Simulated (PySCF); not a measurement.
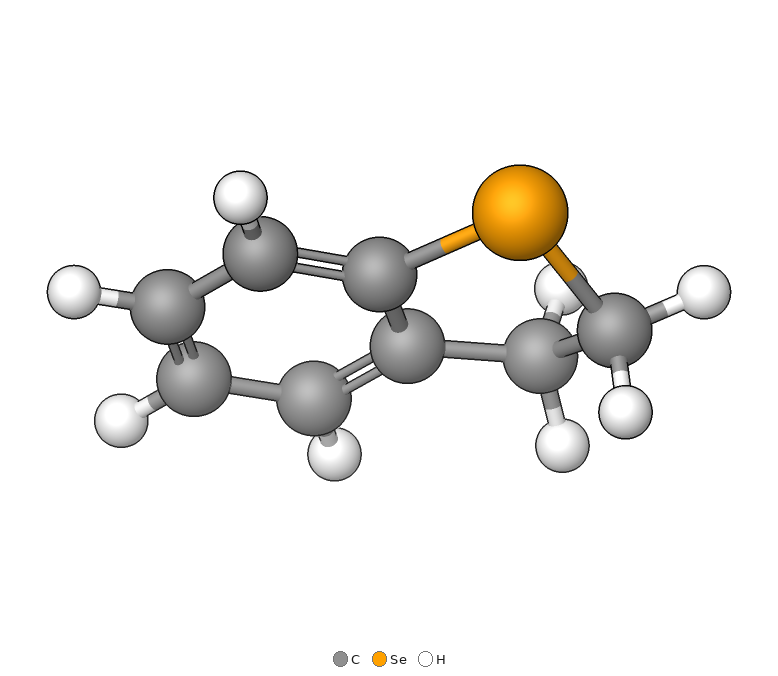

A ball-and-stick model of a molecule.

The computed structure is the end point of a GFN2-xTB optimisation. No frequency run is at hand to confirm it as a minimum.

Which formula does it have?

Answer. C8H8Se, 17 atoms: 8 carbon, 8 hydrogen and 1 selenium.

Does it have rings?

Answer. Independent rings (smallest set): 1 of 5 members, 1 of 6 members, 1 of them aromatic.

The parts below concern this one geometry. Atoms keep their numbers from picture to picture.

## Shape

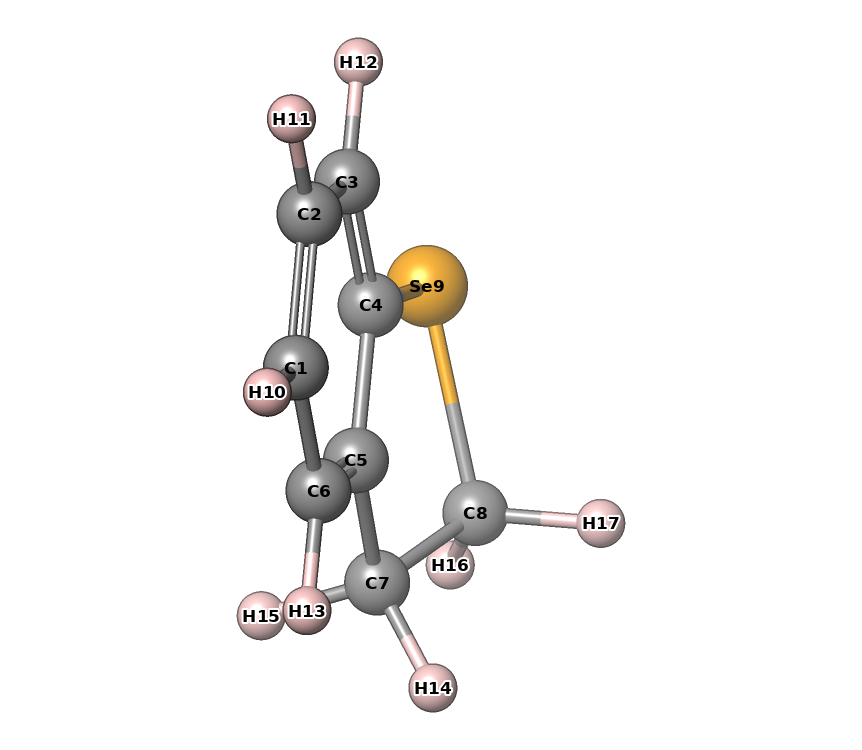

Se9 lies behind C4. The molecule seen a little off the C4–Se9 bond, C4 in front. Distant atoms are faded towards the background colour. No frequency run is at hand to confirm it as a minimum.

What is the torsion angle C3–C4–Se9–C8? The sign is positive where the front bond must turn clockwise to cover the back bond.

Answer. 167°, antiperiplanar (anti).

## NMR shielding

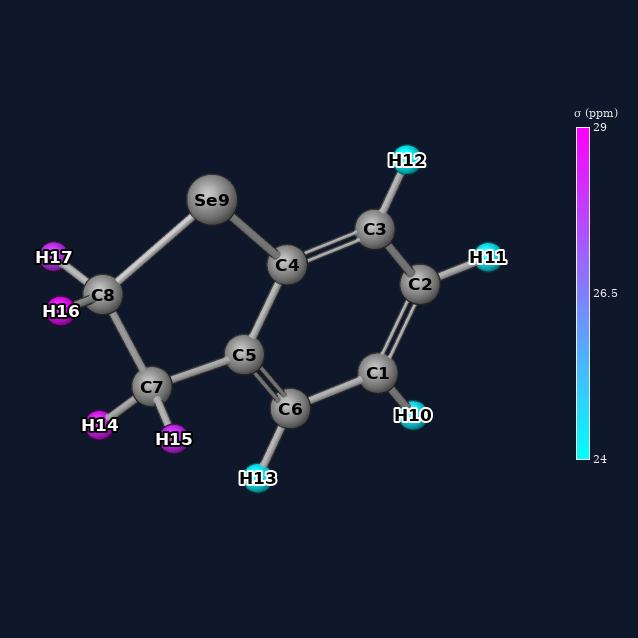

Atoms are coloured by their isotropic NMR shieldings (H only, the others grey). No frequency run is at hand to confirm it as a minimum. Level of theory: GIAO PBE0/pcSseg-1 NMR shielding, non-relativistic, gas phase (PySCF 2.14.0).

List the isotropic NMR shieldings of the H atoms.

```json
{"atom": "H10", "σ (ppm)": "24.45"}
{"atom": "H11", "σ (ppm)": "24.33"}
{"atom": "H12", "σ (ppm)": "24.14"}
{"atom": "H13", "σ (ppm)": "24.26"}
{"atom": "H14", "σ (ppm)": "28.42"}
{"atom": "H15", "σ (ppm)": "28.16"}
{"atom": "H16", "σ (ppm)": "28.65"}
{"atom": "H17", "σ (ppm)": "27.99"}
```

## Electronic properties

No frequency run is at hand to confirm it as a minimum. Properties computed with PBE0/pcSseg-1, gas phase (PySCF 2.14.0).

What is the dipole moment?

Answer. 1.59 D.

Give the HOMO energy (Kohn–Sham orbital) at this level.

Answer. −5.84 eV.

What is the HOMO–LUMO gap?

Answer. 5.54 eV.

## Bond orders

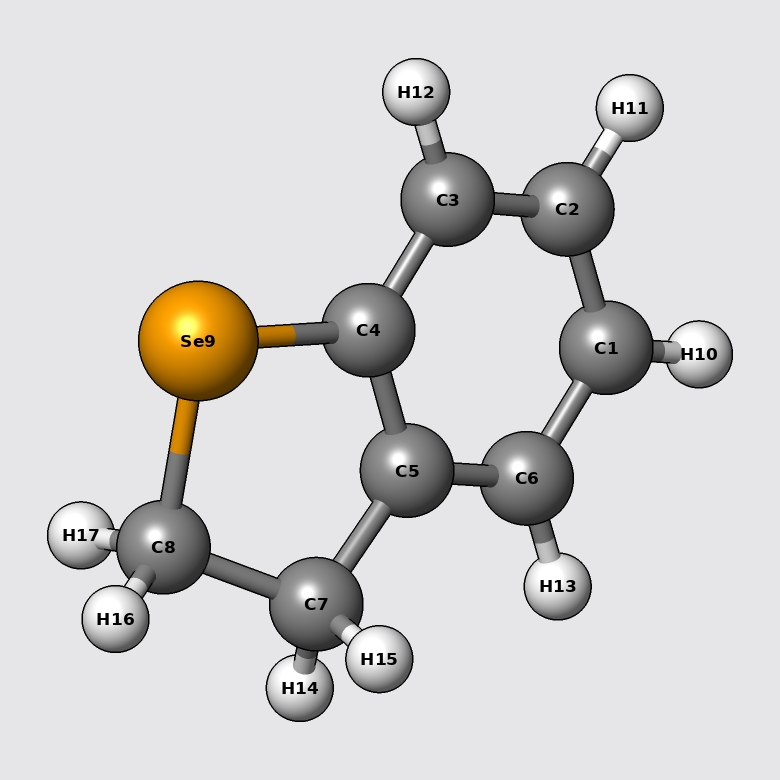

Every bond is drawn as one stick. No frequency run is at hand to confirm it as a minimum. Level of theory: PBE0/pcSseg-1 (PySCF 2.14.0).

List the Mayer bond orders of C1–C2, C1–C6, C2–C3, C3–C4, C4–C5, C4–Se9, C5–C6, C5–C7, C7–C8, C8–Se9 (bonds between heavy atoms, one of each equivalent set).

| bond | Mayer order | length (Å) |
| --- | --- | --- |
| C1–C2 | 1.44 | 1.384 |
| C1–C6 | 1.43 | 1.387 |
| C2–C3 | 1.43 | 1.385 |
| C3–C4 | 1.41 | 1.383 |
| C4–C5 | 1.30 | 1.394 |
| C4–Se9 | 1.04 | 1.908 |
| C5–C6 | 1.46 | 1.382 |
| C5–C7 | 1.05 | 1.502 |
| C7–C8 | 1.02 | 1.524 |
| C8–Se9 | 1.01 | 1.980 |

The geometry is semi-empirical. Around Se such bond lengths and angles can be off by a tenth of an ångström or more and by several degrees, and values that hang on the shape move with them.

Run time: the PBE0/pcSseg-1 NMR shielding run behind this (17 atoms in its input) took 42 s of wall time on one thread (processor not recorded).
